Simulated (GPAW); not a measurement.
## Excited-state calculation of CH3NS2

- system: CH3NS2
- method: TDDFT (OLYP)/real-space grid, RKS, scalar-relativistic datasets (GPAW 26.7.0)

The geometry comes from this level: GFN2-xTB.

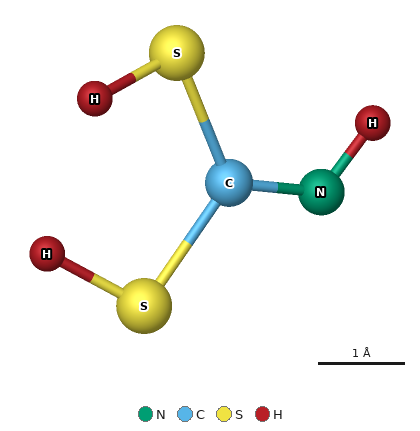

*The structure (ball-and-stick view, seen at a tilt).*

Bond lengths as drawn: C–N 1.24 Å, C–S 1.76 to 1.81 Å, H–N 1.01 Å and H–S 1.33 to 1.34 Å.

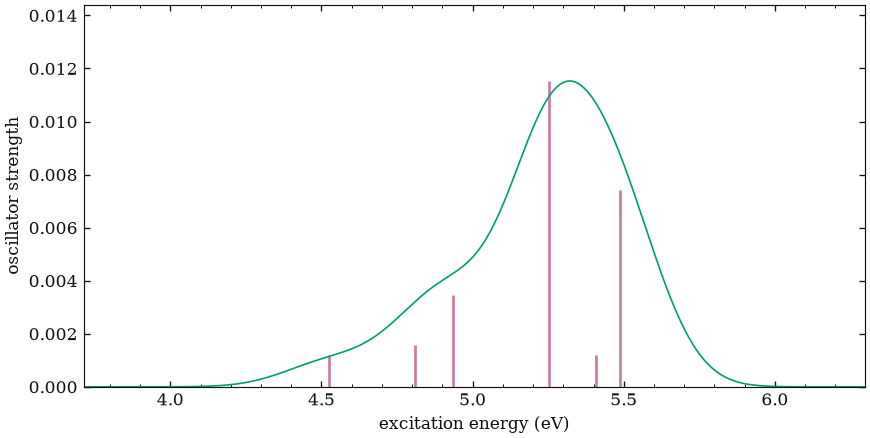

*Computed excitations as sticks (degenerate states added up, dark ones marked on the axis), with a Gaussian envelope of 0.35 eV full width at half maximum, scaled to the tallest.*

Of the 6 states the lowest lies at 4.52 eV (f = 0.001); the strongest line is at 5.25 eV, or 236 nm (f = 0.012).

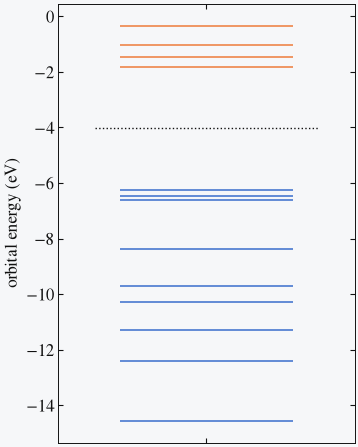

*Orbital energies near the frontier; the dotted line parts filled from empty levels, and levels within 0.02 eV of each other stand side by side.*

Highest filled −6.24 eV, lowest empty −1.81 eV, 4.43 eV apart.

These pictures come from the run below.

**The input (CH3NS2.py)**
```python
from ase.io import read
from ase.units import Hartree
from gpaw import GPAW, setup_paths
from gpaw.atom.configurations import parameters
from gpaw.atom.generator import Generator
from gpaw.lrtddft import LrTDDFT
from gpaw.utilities.adjust_cell import adjust_cell

mol = read("CH3NS2.sdf")
adjust_cell(mol, 4.5, h=0.22)

for symbol in ["C", "H", "N", "S"]:
    Generator(symbol, xcname="GGA_X_OPTX+GGA_C_LYP", scalarrel=True, nofiles=True, txt=None).run(**parameters[symbol])
setup_paths.insert(0, ".")

gpaw_calc = GPAW(mode="fd",
                 h=0.22,
                 xc="GGA_X_OPTX+GGA_C_LYP",
                 nbands=21,
                 convergence={"bands": 16, "eigenstates": 1e-06},
                 maxiter=150,
                 poissonsolver={"name": "MomentCorrectionPoissonSolver", "poissonsolver": "fast", "moment_corrections": 9},
                 symmetry="off",
                 legacy_gpaw=True,
                 txt="-")
mol.calc = gpaw_calc
mol.get_potential_energy()

lr = LrTDDFT(gpaw_calc, xc="LDA", restrict={"jend": 15, "istart": 9}, txt="lr.txt")
lr.diagonalize()
energies = [x.get_energy() * Hartree for x in lr][:6]
strengths = [x.get_oscillator_strength()[0] for x in lr][:6]
for n, (e, f) in enumerate(zip(energies, strengths), 1):
    print(f'{n:3d} {e:8.3f} eV  f = {f:.4f}')
lr.analyse(range(4))
```

**File CH3NS2.sdf**
```

     RDKit          3D

  7  6  0  0  0  0  0  0  0  0999 V2000
    1.1777   -1.1872    0.2044 N   0  0  0  0  0  0  0  0  0  0  0  0
    0.3162   -0.2942    0.1124 C   0  0  0  0  0  0  0  0  0  0  0  0
    0.0493    0.7176    1.5282 S   0  0  0  0  0  0  0  0  0  0  0  0
   -0.6658    0.0414   -1.3651 S   0  0  0  0  0  0  0  0  0  0  0  0
    1.3704   -1.7587   -0.6076 H   0  0  0  0  0  0  0  0  0  0  0  0
   -1.1220    1.2392    1.1427 H   0  0  0  0  0  0  0  0  0  0  0  0
   -1.1258    1.2419   -1.0150 H   0  0  0  0  0  0  0  0  0  0  0  0
  2  1  2  0
  3  2  1  0
  4  2  1  0
  5  1  1  0
  6  3  1  0
  7  4  1  0
M  END
$$$$
```

Run as:
```bash
OMP_NUM_THREADS=1 python CH3NS2.py
```

**Log**
```
___ ___ ___ _ _ _
 |   |   |_  | | | |
 | | | | | . | | | |
 |__ |  _|___|_____|  26.7.0
 |___|_|

units:  Angstrom and eV
cores:  1
OpenMP: False

Versions:
  Python: 3.12.14
  ASE:    3.29.0
  Numpy:  2.5.5
  Scipy:  1.18.1
  Libxc:  7.0.0

Input parameters:
  convergence: {bands: 16,
                eigenstates: 1e-06}
  h: 0.22
  maxiter: 150
  mode: fd
  nbands: 21
  poissonsolver: {moment_corrections: 9,
                  name: MomentCorrectionPoissonSolver,
                  poissonsolver: fast}
  symmetry: off
  xc: GGA_X_OPTX+GGA_C_LYP

System changes: positions, numbers, cell, pbc, initial_charges, initial_magmoms

Initialize ...

species:
  N:
    name:    Nitrogen
    Z:       7.0
    valence: 5
    core:    2
    charge:  0.0  # [|e|]
    file:    N.GGA_X_OPTX+GGA_C_LYP
    compensation charges:
      type: gauss
      rc: 0.18  # [Å]
      lmax: 2
    cutoffs:
      filter: 1.11  # [Å]
      core: 0.96  # [Å]
    projectors
    | kind |    occ | energy [eV] | rcut [Å] |
    |------|--------|-------------|----------|
    |   2s |  2.000 |     -18.711 |    0.603 |
    |   2p |  3.000 |      -6.990 |    0.529 |
    |    s |        |       8.501 |    0.603 |
    |    p |        |      20.221 |    0.529 |
    |    d |        |       0.000 |    0.577 |

    Using partial waves for N as LCAO basis

  C:
    name:    Carbon
    Z:       6.0
    valence: 4
    core:    2
    charge:  0.0  # [|e|]
    file:    C.GGA_X_OPTX+GGA_C_LYP
    compensation charges:
      type: gauss
      rc: 0.20  # [Å]
      lmax: 2
    cutoffs:
      filter: 1.14  # [Å]
      core: 1.14  # [Å]
    projectors
    | kind |    occ | energy [eV] | rcut [Å] |
    |------|--------|-------------|----------|
    |   2s |  2.000 |     -13.806 |    0.635 |
    |   2p |  2.000 |      -5.153 |    0.635 |
    |    s |        |      13.405 |    0.635 |
    |    p |        |      22.059 |    0.635 |
    |    d |        |       0.000 |    0.635 |

    Using partial waves for C as LCAO basis

  S:
    name:    Sulfur
    Z:       16.0
    valence: 6
    core:    10
    charge:  0.0  # [|e|]
    file:    S.GGA_X_OPTX+GGA_C_LYP
    compensation charges:
      type: gauss
      rc: 0.24  # [Å]
      lmax: 2
    cutoffs:
      filter: 1.77  # [Å]
      core: 1.62  # [Å]
    projectors
    | kind |    occ | energy [eV] | rcut [Å] |
    |------|--------|-------------|----------|
    |   3s |  2.000 |     -17.189 |    0.974 |
    |   3p |  4.000 |      -6.908 |    0.979 |
    |    s |        |      10.022 |    0.974 |
    |    p |        |      20.303 |    0.979 |
    |    d |        |       0.000 |    0.900 |

    Using partial waves for S as LCAO basis

  H:
    name:    Hydrogen
    Z:       1.0
    valence: 1
    core:    0
    charge:  0.0  # [|e|]
    file:    H.GGA_X_OPTX+GGA_C_LYP
    compensation charges:
      type: gauss
      rc: 0.15  # [Å]
      lmax: 2
    cutoffs:
      filter: 0.85  # [Å]
      core: 0.53  # [Å]
    projectors
    | kind |    occ | energy [eV] | rcut [Å] |
    |------|--------|-------------|----------|
    |   1s |  1.000 |      -6.487 |    0.476 |
    |    s |        |      20.724 |    0.476 |
    |    p |        |       0.000 |    0.476 |

    Using partial waves for H as LCAO basis

Reference energy: -24275.393260  # eV

Spin-paired calculation

Convergence criteria:
 Maximum [total energy] change in last 3 cyles: 0.0005 eV / valence electron
 Maximum integral of absolute [dens]ity change: 0.0001 electrons / valence electron
 Maximum integral of absolute [eigenst]ate change: 1e-06 eV^2 / valence electron
 Maximum number of scf [iter]ations: 150
 (Square brackets indicate name in SCF output, whereas a 'c' in
 the SCF output indicates the quantity has converged.)

Symmetries present (total): 1

  ( 1  0  0)
  ( 0  1  0)
  ( 0  0  1)

1 k-point (Gamma)
1 k-point in the irreducible part of the Brillouin zone
       k-points in crystal coordinates                weights
   0:     0.00000000    0.00000000    0.00000000          1/1

Wave functions: Uniform real-space grid
  Kinetic energy operator: 6*3+1=19 point O(h^6) finite-difference Laplacian
  ScaLapack parameters: grid=1x1, blocksize=None
  Wavefunction extrapolation:
    Improved wavefunction reuse through dual PAW basis

Occupation numbers: # Zero width

Eigensolver
   Davidson(niter=2)

Densities:
  Coarse grid: 56*56*56 grid
  Fine grid: 112*112*112 grid
  Total Charge: 0.000000

Density mixing:
  Method: separate
  Backend: msr1
  Linear mixing parameter: 0.05
  old densities: 10
  Width of damping distribution: 1.1
  Damping of long wavelength oscillations: 1  # (no daming)

Hamiltonian:
  XC and Coulomb potentials evaluated on a 112*112*112 grid
  Using the GGA_X_OPTX+GGA_C_LYP Exchange-Correlation functional
  Interpolation: tri-quintic (5. degree polynomial)
  Poisson solver: FastPoissonSolver using
    Stencil: 6*3+1=19 point O(h^6) finite-difference Laplacian
    FFT axes: []
    FST axes: [np.int64(0), np.int64(1), np.int64(2)]

    1 moment corrections:
      [center] range(0, 9)

XC parameters: GGA_X_OPTX+GGA_C_LYP with 2 nearest neighbor stencil

Memory estimate:
  Process memory now: 255.19 MiB
  Calculator: 157.12 MiB
    Density: 63.89 MiB
      Arrays: 33.84 MiB
      Localized functions: 4.66 MiB
      Mixer: 25.39 MiB
    Hamiltonian: 32.95 MiB
      Arrays: 22.14 MiB
      XC: 0.00 MiB
      Poisson: 10.43 MiB
      vbar: 0.38 MiB
    Wavefunctions: 60.28 MiB
      Arrays psit_nG: 26.66 MiB
      Eigensolver: 33.04 MiB
      Projections: 0.01 MiB
      Projectors: 0.57 MiB

Total number of cores used: 1

Number of atoms: 7
Number of atomic orbitals: 19
Number of bands in calculation: 21
Number of valence electrons: 24
Bands to converge: 16

... initialized

Initializing position-dependent things.

Density initialized from atomic densities
Creating initial wave functions:
  19 bands from LCAO basis set
  2 bands from random numbers

         .-----------------------------.
        /|                             |
       / |                             |
      /  |                             |
     /   |                             |
    /    |                             |
   /     |                             |
  /      |                             |
 *       |                             |
 |       |        H S                  |
 |       |                             |
 |       |          C                  |
 |       |        H   N                |
 |       |        S   H                |
 |       |                             |
 |       .-----------------------------.
 |      /                             /
 |     /                             /
 |    /                             /
 |   /                             /
 |  /                             /
 | /                             /
 |/                             /
 *-----------------------------*

Atomic positions and initial magnetic moments

Positions:
   0 N      7.215400    5.231200    6.282850    ( 0.0000,  0.0000,  0.0000)
   1 C      6.353900    6.124200    6.190850    ( 0.0000,  0.0000,  0.0000)
   2 S      6.087000    7.136000    7.606650    ( 0.0000,  0.0000,  0.0000)
   3 S      5.371900    6.459800    4.713350    ( 0.0000,  0.0000,  0.0000)
   4 H      7.408100    4.659700    5.470850    ( 0.0000,  0.0000,  0.0000)
   5 H      4.915700    7.657600    7.221150    ( 0.0000,  0.0000,  0.0000)
   6 H      4.911900    7.660300    5.063450    ( 0.0000,  0.0000,  0.0000)

Unit cell:
           periodic     x           y           z      points  spacing
  1. axis:    no    12.320000    0.000000    0.000000    56     0.2200
  2. axis:    no     0.000000   12.320000    0.000000    56     0.2200
  3. axis:    no     0.000000    0.000000   12.320000    56     0.2200

  Lengths:  12.320000  12.320000  12.320000
  Angles:   90.000000  90.000000  90.000000

Effective grid spacing dv^(1/3) = 0.2200

iter:   1 00:00:18   -36.508066   +1.40
iter:   2 00:00:23   -36.085772   +0.79  -0.79
iter:   3 00:00:29   -34.040012   +1.17  -0.82
iter:   4 00:00:33   -33.980230   +0.56  -1.21
iter:   5 00:00:38   -33.975067   +0.32  -1.42
iter:   6 00:00:42   -33.972285c  +0.05  -2.12
iter:   7 00:00:47   -33.972516c  -0.29  -2.45
iter:   8 00:00:52   -33.972335c  -0.54  -2.70
iter:   9 00:00:57   -33.972401c  -0.72  -3.18
iter:  10 00:01:01   -33.972433c  -1.04  -3.48
iter:  11 00:01:06   -33.972428c  -1.29  -3.46
iter:  12 00:01:11   -33.972432c  -1.45  -4.17c
iter:  13 00:01:17   -33.972434c  -1.73  -4.35c
iter:  14 00:01:21   -33.972435c  -1.86  -4.73c
iter:  15 00:01:27   -33.972435c  -2.08  -4.76c
iter:  16 00:01:32   -33.972435c  -2.28  -4.68c
iter:  17 00:01:36   -33.972436c  -2.44  -4.89c
iter:  18 00:01:40   -33.972435c  -2.60  -4.81c
iter:  19 00:01:44   -33.972435c  -2.76  -4.90c
iter:  20 00:01:49   -33.972435c  -2.88  -4.83c
iter:  21 00:01:53   -33.972435c  -3.02  -5.09c
iter:  22 00:01:58   -33.972435c  -3.12  -5.01c
iter:  23 00:02:02   -33.972435c  -3.31  -5.53c
iter:  24 00:02:06   -33.972435c  -3.38  -5.56c
iter:  25 00:02:10   -33.972435c  -3.39  -5.59c
iter:  26 00:02:14   -33.972435c  -3.59  -5.63c
iter:  27 00:02:19   -33.972435c  -3.72  -5.61c
iter:  28 00:02:23   -33.972435c  -3.83  -5.76c
iter:  29 00:02:29   -33.972435c  -3.92  -6.01c
iter:  30 00:02:33   -33.972435c  -4.04  -6.31c
iter:  31 00:02:39   -33.972435c  -4.24  -6.71c
iter:  32 00:02:44   -33.972435c  -4.30  -7.12c
iter:  33 00:02:49   -33.972435c  -4.50  -7.38c
iter:  34 00:02:53   -33.972435c  -4.58  -7.82c
iter:  35 00:02:57   -33.972435c  -4.75  -8.19c
iter:  36 00:03:02   -33.972435c  -4.79  -8.58c
iter:  37 00:03:08   -33.972435c  -4.89  -8.86c
iter:  38 00:03:14   -33.972435c  -5.01  -9.05c
iter:  39 00:03:19   -33.972435c  -5.16  -9.36c
iter:  40 00:03:24   -33.972435c  -5.22  -9.50c
iter:  41 00:03:29   -33.972435c  -5.33  -9.66c
iter:  42 00:03:33   -33.972435c  -5.49  -9.90c
iter:  43 00:03:37   -33.972435c  -5.61  -10.03c
iter:  44 00:03:41   -33.972435c  -5.79  -10.12c
iter:  45 00:03:46   -33.972435c  -5.84  -10.20c
iter:  46 00:03:51   -33.972435c  -6.06c -10.58c

Converged after 46 iterations.

Dipole moment: (-0.292461, 0.222088, -0.215782) |e|*Ang

Energy contributions relative to reference atoms: (reference = -24275.393260)

Kinetic:        +42.656478
Potential:      -45.971056
External:        +0.000000
XC:             -32.058596
Entropy (-ST):   +0.000000
Local:           +1.400738
SIC:             +0.000000
--------------------------
Free energy:    -33.972435
Extrapolated:   -33.972435

 Band  Eigenvalues  Occupancy
    0    -23.53728    2.00000
    1    -19.78013    2.00000
    2    -18.67775    2.00000
    3    -14.55066    2.00000
    4    -12.41366    2.00000
    5    -11.28110    2.00000
    6    -10.27732    2.00000
    7     -9.70514    2.00000
    8     -8.38139    2.00000
    9     -6.59833    2.00000
   10     -6.46688    2.00000
   11     -6.23944    2.00000
   12     -1.80794    0.00000
   13     -1.47517    0.00000
   14     -1.03816    0.00000
   15     -0.34966    0.00000
   16     -0.13335    0.00000
   17      0.13749    0.00000
   18      0.45957    0.00000
   19      0.50626    0.00000
   20      0.73183    0.00000

Fermi level: -4.02369

Gap: 4.431 eV
Transition (v -> c):
  (s=0, k=0, n=11, [0.00, 0.00, 0.00]) -> (s=0, k=0, n=12, [0.00, 0.00, 0.00])
No difference between direct/indirect transitions
  1    4.525 eV  f = 0.0012
  2    4.808 eV  f = 0.0016
  3    4.934 eV  f = 0.0035
  4    5.254 eV  f = 0.0115
  5    5.407 eV  f = 0.0012
  6    5.487 eV  f = 0.0074
0: E=4.525 eV, f=0.0012114, (0.0010733,0.001637,0.00092372)
  11->12 u 0.989
  rest=0.0107
1: E=4.808 eV, f=0.0015608, (0.0041234,0.00053385,2.5184e-05)
  10->12 u 0.971
  10->13 u 0.0208
  rest=0.00836
2: E=4.934 eV, f=0.0034729, (0.0010097,0.00092725,0.0084818)
  9->12 u 0.869
  9->13 u 0.0208
  10->13 u 0.101
  rest=0.00929
3: E=5.254 eV, f=0.011529, (0.01705,0.017516,2.0035e-05)
  11->13 u 0.0105
  11->14 u 0.984
  rest=0.00539
```

**Key numbers**

| quantity | value |
| --- | --- |
| outcome | converged |
| energy relative to the program's reference atoms | −33.9724 eV |
| HOMO | −6.24 eV |
| LUMO | −1.81 eV |
| dipole moment | 2.05 D |
| lowest excitation | 4.52 eV |
| hardware | 1 thread of AMD EPYC (Zen 3), 189 GiB of memory available, shared host |
| wall time | 4.5 min |
| peak memory | 0.54 GiB |

**Notes**

Further notes kept with the run: datasets made with stock radii, not tested. On so coarse a grid the energy depends on the position of the molecule, which gives spurious forces.
